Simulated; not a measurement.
```
Pa H
1.0
     0.00000    0.00000    3.98573
     0.00000    4.00672    0.00000
    -4.00672    0.00000    0.00000
Pa H
2 4
Cartesian
  -3.8067 0.0000 0.0000
  -1.8033 2.0034 1.9929
  -2.0034 0.0000 2.9893
  0.0000 2.0034 0.9964
  -2.0034 0.0000 0.9964
  0.0000 2.0034 2.9893
```

Space group Imm2; started from the ThH2 prototype, which need not be the ambient phase; changed on purpose from its base cell (atom 1 (Pa) moved 0.2 A along x); not relaxed (largest force 1.9 eV/Å); the program warned that a starting moment wasn't kept; spin-polarised, but the moments vanished.

The calculation used DFT PBEsol, scalar-relativistic, plane waves, PAW.

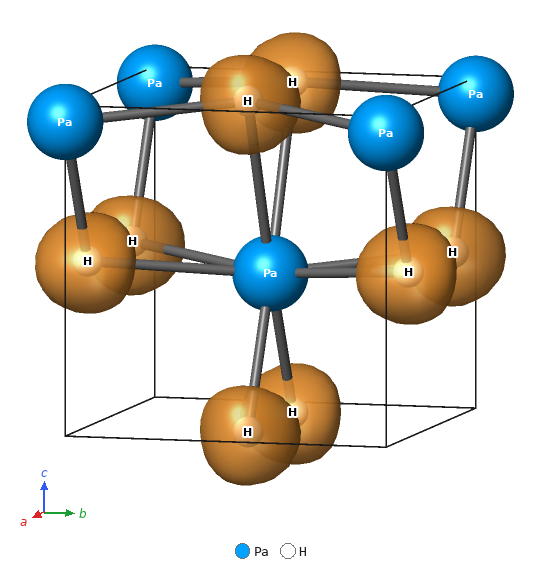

PaH2. Isosurface of the ELF at 0.75 (orange), seen slightly off an axis. Core shells and regions of very low density are left out. Sticks mark near contacts.

In a PAW calculation such maps are meaningful between the atoms, not at the nuclei.

Question: Where are the electrons localised?

Answer: The surface consists of four regions around hydrogen nuclei, counted in one cell of 6 atoms. Regions shared between cells count once. Along the contacts the grid gives the following. Pa–H (2.06 Å): the ELF climbs to about 1 towards the hydrogen. Pa–H (2.25 Å): the ELF climbs to about 1 towards the hydrogen.

A run of the PBEsol single point behind this (3 atoms in its input) needed 23 s of wall time on 4 threads of Arm Neoverse N1, with a peak memory of 0.75 GiB. Command: `dft run input.yaml --threads 4 --pin off --max-ram 4096MiB --backend cpu --events-out ev --progress --plain --runs-dir out`. The host was shared, and the program was a development build.
